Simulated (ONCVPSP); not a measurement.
**An ONCV potential for As, from input to tests**

Aim: build the potential from the settings below, then test how well it stands in for the atom: other configurations, scattering, ghost states and the plane-wave cutoff that it needs.

Method: ONCVPSP 4.0.1, PBE, scalar-relativistic.

### 1 The atom and the settings

The settings as typed:

```json
{"element": "arsenic (As, Z = 33)", "type": "optimised norm-conserving Vanderbilt (ONCV)", "frozen core": "[Ar]", "valence charge": "15", "reference configuration": "3d10 4s2 4p2 (charge +1)", "partial waves": "4s: rc 1.70 bohr, ncon 4, nbas 8, qcut 3.8 1/bohr, 2 projectors, debl 3.8 Ha; 4p: rc 1.85 bohr, ncon 3, nbas 7, qcut 5.2 1/bohr, 2 projectors, debl 0.9 Ha; 3d: rc 0.95 bohr, ncon 5, nbas 10, qcut 19.1 1/bohr, local", "local potential": "the d channel", "core correction": "Teter function, fcfact 5, rcfact 1"}
```

The nodes and maxima of the atom's own shells, from an earlier all-electron run, set the scale for the radii.

All-electron outer shells of the reference configuration (PBE, scalar-relativistic, ld1.x):

```tsv
shell	level (eV)	outermost node (bohr)	outermost maximum (bohr)
3s	-200.08	0.25	0.52
3p	-143.45	0.22	0.52
3d	-50.40	–	0.47
4s	-23.36	0.73	1.59
4p	-13.34	0.78	1.90
```

### 2 Generating the potential

Input file As.dat:

```
# ATOM AND REFERENCE CONFIGURATION
# atsym  z   nc   nv     iexc    psfile
  As 33.00    5    3        4      upf
#
#   n    l    f
    1    0    2.00
    2    0    2.00
    2    1    6.00
    3    0    2.00
    3    1    6.00
    3    2   10.00
    4    0    2.00
    4    1    2.00
#
# PSEUDOPOTENTIAL AND OPTIMIZATION
# lmax
    2
#
#   l,   rc,      ep,       ncon, nbas, qcut
    0    1.70    0.00    4    8    3.80
    1    1.85    0.00    3    7    5.20
    2    0.95    0.00    5   10   19.10
#
# LOCAL POTENTIAL
# lloc, lpopt,  rc(5),   dvloc0
    2    5    0.95    0.00
#
# VANDERBILT-KLEINMAN-BYLANDER PROJECTORs
# l, nproj, debl
    0    2    3.80
    1    2    0.90
    2    0    0.70
#
# MODEL CORE CHARGE
# icmod, fcfact, rcfact
    3    5.00    1.00
#
# LOG DERIVATIVE ANALYSIS
# epsh1, epsh2, depsh
   -3.00    5.00    0.02
#
# OUTPUT GRID
# rlmax, drl
    6.00    0.01
#
# TEST CONFIGURATIONS
# ncnf
    4
# nvcnf
#   n    l    f
    3
    3    2   10.00
    4    0    2.00
    4    1    3.00
#
    3
    3    2   10.00
    4    0    2.00
    4    1    1.00
#
    3
    3    2   10.00
    4    0    2.00
    4    1    0.00
#
    3
    3    2   10.00
    4    0    1.00
    4    1    3.00
#
```

Command:

```bash
oncvpsp.x < As.dat > As.out
```

What the program wrote to As.out (without the consistency checks and plot data):

```text
ONCVPSP  (Optimized Norm-Conservinng Vanderbilt PSeudopotential)
scalar-relativistic version 4.0.1

#   n    l    f        energy (Ha)
    1    0    2.00    -4.3104793E+02
    2    0    2.00    -5.4997736E+01
    2    1    6.00    -4.8269036E+01
    3    0    2.00    -7.3527446E+00
    3    1    6.00    -5.2716713E+00
    3    2   10.00    -1.8521327E+00
    4    0    2.00    -8.5830378E-01
    4    1    2.00    -4.9022998E-01

Reference configufation results
  iterations    22
  all-electron total energy (Ha)   -2.26047028D+03

Begin loop to  construct optimized pseudo wave functions
and semi-local pseudopoentials for all angular momenta

   Wellstate for l =  0  n =  6
     eigenvalue =   2.9417
     asymptotic potential =   3.4417
     half-point radius =  2.9097

Calculating optimized projector #   1

 for l=   0

    Fraction of norm inside rc  0.441736
    Optimizing pswf for qcut=   3.79 a_B^-1,  ecut=   7.18 Ha
    Residual kinetic energy error=  4.85D-03 Ha

    Energy error per electron        Cutoff
         Ha          eV             Ha
         0.01000     0.27211        6.24
         0.00100     0.02721       24.31
         0.00010     0.00272       56.12
         0.00001     0.00027       65.29

Calculating optimized projector #   2

 for l=   0

    Fraction of norm inside rc  0.084112
    Optimizing pswf for qcut=   3.79 a_B^-1,  ecut=   7.18 Ha
    Residual kinetic energy error=  7.46D-02 Ha

    Energy error per electron        Cutoff
         Ha          eV             Ha
         0.01000     0.27211       10.98
         0.00100     0.02721       36.53
         0.00010     0.00272       70.03
         0.00001     0.00027       80.26

   Wellstate for l =  1  n =  5
     eigenvalue =   0.4098
     asymptotic potential =   0.9098
     half-point radius =  3.9819

Calculating optimized projector #   1

 for l=   1

    Fraction of norm inside rc  0.332551
    Optimizing pswf for qcut=   5.21 a_B^-1,  ecut=  13.55 Ha
    Residual kinetic energy error=  2.21D-05 Ha

    Energy error per electron        Cutoff
         Ha          eV             Ha
         0.01000     0.27211        2.73
         0.00100     0.02721        8.70
         0.00010     0.00272       11.70
         0.00001     0.00027       19.83

Calculating optimized projector #   2

 for l=   1

    Fraction of norm inside rc  0.171307
    Optimizing pswf for qcut=   5.21 a_B^-1,  ecut=  13.55 Ha
    Residual kinetic energy error=  3.74D-05 Ha

    Energy error per electron        Cutoff
         Ha          eV             Ha
         0.01000     0.27211        3.40
         0.00100     0.02721        9.26
         0.00010     0.00272       12.33
         0.00001     0.00027       27.81

Calculating optimized projector #   1

 for l=   2

    Fraction of norm inside rc  0.819429
    Optimizing pswf for qcut=  19.08 a_B^-1,  ecut= 182.08 Ha
    Residual kinetic energy error=  5.15D-07 Ha

    Energy error per electron        Cutoff
         Ha          eV             Ha
         0.01000     0.27211      117.35
         0.00100     0.02721      138.19
         0.00010     0.00272      154.04
         0.00001     0.00027      167.14

Construct Vanderbilt / Kleinmman-Bylander projectors

B matrix Hermiticity error, ll=   0
   1   2   -2.6370E-04

  Orthonormal projector coefficients  2.4710E+01  2.0827E+00

B matrix Hermiticity error, ll=   1
   1   2    4.7392E-05

  Orthonormal projector coefficients  1.0597E+01  4.6885E-01

Model core correction analysis
  based on d2Exc/dn_idn_j

d2excae - all-electron derivatives

   -3.599275D-02   -6.241214D-03   -3.480885D-03
   -6.240757D-03   -3.513575D-02   -3.017199D-02
   -3.480624D-03   -3.017045D-02   -3.147497D-02

d2excps - pseudofunction derivatives with no core correction

   -5.742194D-02   -6.966212D-03   -3.448681D-03
   -6.965574D-03   -3.620262D-02   -3.085651D-02
   -3.448422D-03   -3.085546D-02   -3.184763D-02

rms 2nd derivative error    7.168436E-03

rmatch, rhocmatch    0.3747   95.1936

Teter function model core charge with specified parameters

d2excps - pseudofunction derivatives with core correction

   -5.666477D-02   -6.952596D-03   -3.450633D-03
   -6.951960D-03   -3.620225D-02   -3.085654D-02
   -3.450375D-03   -3.085549D-02   -3.184764D-02

rms 2nd derivative error    6.916652E-03

Pseudoatom total energy -109.525494

Diagnostic tests using Vanderbilt-Kleinman-Bylander pseudopotentials
  1 or more projectors used as specified by nproj input data

   l    rcore       rmatch      e in        delta e   norm test  slope test

   0   1.7018865   1.7535594  -0.8583038  -0.0000040   1.0000399   1.0000645
   0   1.7018865   1.7535594   2.9416962   0.0000334   1.0003548   1.0003548

   1   1.8505564   1.9067433  -0.4902300   0.0000107   1.0000358   1.0066329
   1   1.8505564   1.9067433   0.4097700   0.0000535   1.0001255   1.0001255

   2   0.9526348   0.9815589  -1.8521327  -0.0000201   0.9999916   1.0000299

 Testing for bound ghosts
   n   l    E NL Schr. Eq   E Basis Diag.   E Cutoff

       0                      -16.122382     90.10  WARNING - GHOST(-)
   1   0       -0.858308       -0.856272     90.10

       1                       -7.235441     64.44  WARNING - GHOST(-)
   2   1       -0.490219       -0.484142     64.44

 Testing for highly-localized positive-energy ghosts
       l    <radius>/rc     E Basis Diag.   E Cutoff

       0        0.671163        6.463939     90.10  WARNING - GHOST(+)

Test configuration 0

   n   l     f        eae           eps        diff
   1   0  2.0000 -431.04793338
   2   0  2.0000  -54.99773572
   2   1  6.0000  -48.26903610
   3   0  2.0000   -7.35274464
   3   1  6.0000   -5.27167127
   3   2 10.0000   -1.85213267   -1.85215275   -2.01D-05
   4   0  2.0000   -0.85830378   -0.85830777   -3.99D-06
   4   1  2.0000   -0.49022998   -0.49021930    1.07D-05

    Total energies and differences
      AE_ref= -2.26047028D+03  AE_tst= -2.26047028D+03  dif=  0.00D+00
      PS_ref= -1.09525494D+02  PS_tst= -1.09525494D+02  dif=  0.00D+00
      PSP excitation error=  0.00D+00

Test configuration 1

   n   l     f        eae           eps        diff
   1   0  2.0000 -430.68474654
   2   0  2.0000  -54.63741766
   2   1  6.0000  -47.90834793
   3   0  2.0000   -6.99360286
   3   1  6.0000   -4.91255763
   3   2 10.0000   -1.49369658   -1.49599816   -2.30D-03
   4   0  2.0000   -0.53265325   -0.53270091   -4.77D-05
   4   1  3.0000   -0.19091332   -0.19088948    2.38D-05

    Total energies and differences
      AE_ref= -2.26047028D+03  AE_tst= -2.26080651D+03  dif= -3.36D-01
      PS_ref= -1.09525494D+02  PS_tst= -1.09861753D+02  dif= -3.36D-01
      PSP excitation error=  3.10D-05

Test configuration 2

   n   l     f        eae           eps        diff
   1   0  2.0000 -431.48242963
   2   0  2.0000  -55.42607330
   2   1  6.0000  -48.69813149
   3   0  2.0000   -7.77848885
   3   1  6.0000   -5.69728781
   3   2 10.0000   -2.27619489   -2.27209037    4.10D-03
   4   0  2.0000   -1.22918273   -1.22899722    1.86D-04
   4   1  1.0000   -0.83306953   -0.83296824    1.01D-04

    Total energies and differences
      AE_ref= -2.26047028D+03  AE_tst= -2.25981179D+03  dif=  6.58D-01
      PS_ref= -1.09525494D+02  PS_tst= -1.08866945D+02  dif=  6.59D-01
      PSP excitation error= -6.08D-05

Test configuration 3

   n   l     f        eae           eps        diff
   1   0  2.0000 -431.97662462
   2   0  2.0000  -55.91023323
   2   1  6.0000  -49.18349980
   3   0  2.0000   -8.25834629
   3   1  6.0000   -6.17686237
   3   2 10.0000   -2.75313011   -2.74272740    1.04D-02
   4   0  2.0000   -1.63281311   -1.63175643    1.06D-03

    Total energies and differences
      AE_ref= -2.26047028D+03  AE_tst= -2.25879371D+03  dif=  1.68D+00
      PS_ref= -1.09525494D+02  PS_tst= -1.07849083D+02  dif=  1.68D+00
      PSP excitation error=  1.58D-04

Test configuration 4

   n   l     f        eae           eps        diff
   1   0  2.0000 -431.11162291
   2   0  2.0000  -55.05927492
   2   1  6.0000  -48.33045542
   3   0  2.0000   -7.41571731
   3   1  6.0000   -5.33436056
   3   2 10.0000   -1.91318813   -1.91509759   -1.91D-03
   4   0  1.0000   -0.89156643   -0.89158513   -1.87D-05
   4   1  3.0000   -0.51681430   -0.51672479    8.95D-05

    Total energies and differences
      AE_ref= -2.26047028D+03  AE_tst= -2.26009884D+03  dif=  3.71D-01
      PS_ref= -1.09525494D+02  PS_tst= -1.09153973D+02  dif=  3.72D-01
      PSP excitation error= -8.71D-05
```

Wall time 5 s (1 thread of AMD EPYC 7R43, shared host).

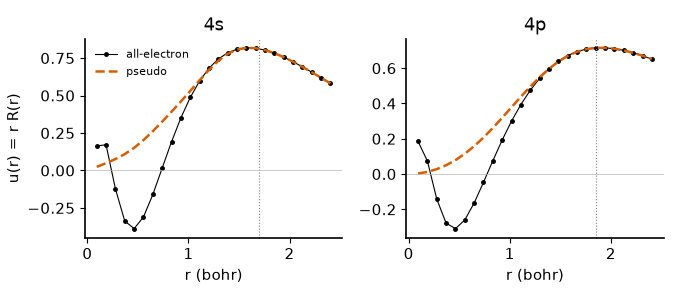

Bound waves of the atom and their pseudo partners (4s, 4p), with the matching radii dotted. The curves join 26 sampled radii, too few to resolve the innermost nodes.

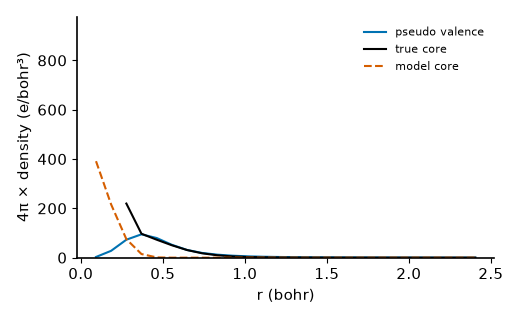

Valence density, true core and model core. The true core is left out near the nucleus, where the program caps it.

### 3 The configuration tests of the same run

Excitation and ionisation energies from 3d10 4s2 4p2, with the error of the potential.

| valence configuration | charge | ΔE all-electron (eV) | error AE − PS (meV) |
| --- | --- | --- | --- |
| 3d10 4s2 4p3 | 0 | -9.149 | +0.8 |
| 3d10 4s2 4p1 | +2 | 17.918 | -1.7 |
| 3d10 4s2 4p0 | +3 | 45.622 | +4.3 |
| 3d10 4s1 4p3 | +1 | 10.107 | -2.4 |

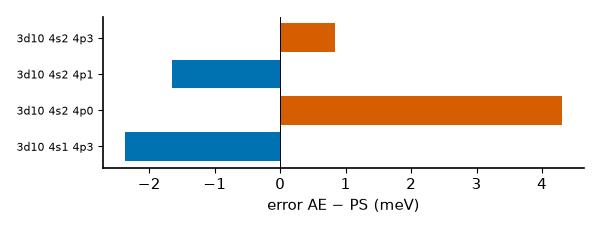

Error of the potential in each test configuration.

### 4 Does it scatter like the atom?

Taken from the files of the generation run. The phase is arctan(r·R′/R) of the radial function R, unwrapped, with energies in Ha. A pole is an energy at which the radial function vanishes at the test radius. The pseudo phase is shifted by a multiple of π to meet the all-electron one at the reference energy. Levels narrower than the energy grid can be missing from the poles. The last column is the largest difference on the grid between −0.5 and +0.5 Ha.

| channel | radius (bohr) | reference (Ha) | poles AE | poles PS | window around the reference with phases within 0.05 rad (Ha) | largest difference near zero (rad) |
| --- | --- | --- | --- | --- | --- | --- |
| s | 1.72 | -0.86 | 1.45 | 1.45 | below 4.6 | 0.000 |
| p | 1.87 | -0.49 | 1.60 | 1.60 | below 3.6 | 0.000 |
| d | 0.96 | -1.85 | -0.25 | -0.18 | below 2.1 | 0.016 |

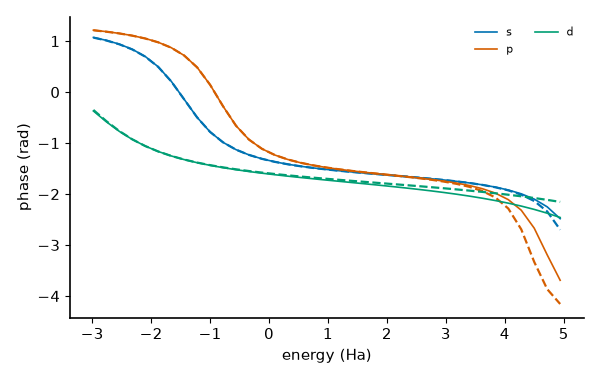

Phases by channel: all-electron solid, pseudo dashed.

### 5 Plane-wave cutoff and ghosts

From the same output: the cutoffs (Ha) at which the residual kinetic energy of the hardest occupied pseudo-wave falls to 1 and 0.1 mHa per electron are 138 Ha and 154 Ha.

The program's own ghost test: GHOST(-) flagged for s at -438.7 eV, p at -196.9 eV; GHOST(+) flagged for s at 175.9 eV.

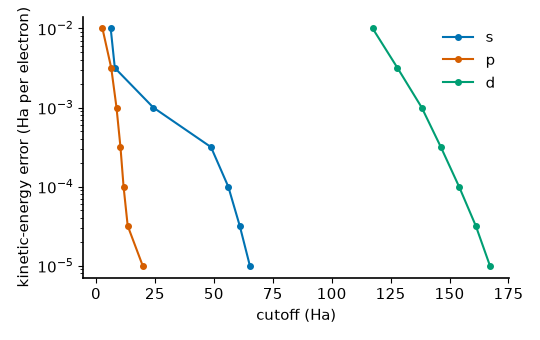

Convergence profile of the first projector's wave in each channel.

### 6 What came out

```
                                                quantity                             value
  cutoffs for 1 and 0.1 mHa per electron, occupied waves                 138 Ha and 154 Ha
                                            bound ghosts  s at -438.71 eV, p at -196.89 eV
                                          GHOST(+) flags                       s at 176 eV
                            largest test error (AE − PS)        +4.3 meV, for 3d10 4s2 4p0
largest phase difference near zero energy, channels read                         0.016 rad
 rms error of d²Exc/dn², without and with the model core                 7.17 and 6.92 mHa
```

**Reading.** A bound ghost (s, p) makes it unfit for use: electrons can fall into a state that the atom doesn't have. The worst unpolarised test, 3d10 4s2 4p0, is off by 4.3 meV on 45.6 eV; by total energies transferability rates as very good. Atomic tests can pass in spite of a ghost, since they solve only for the levels asked. The potential is very hard: the looser tolerance needs 138 Ha. At the looser tolerance the 3d wave is the slowest; 4s needs 24 Ha. Near zero energy the phases of the channels with partial waves agree within 0.016 rad. The program also flags highly localised states, GHOST(+) (s). These are tests on the free atom; a crystal test is still owed.
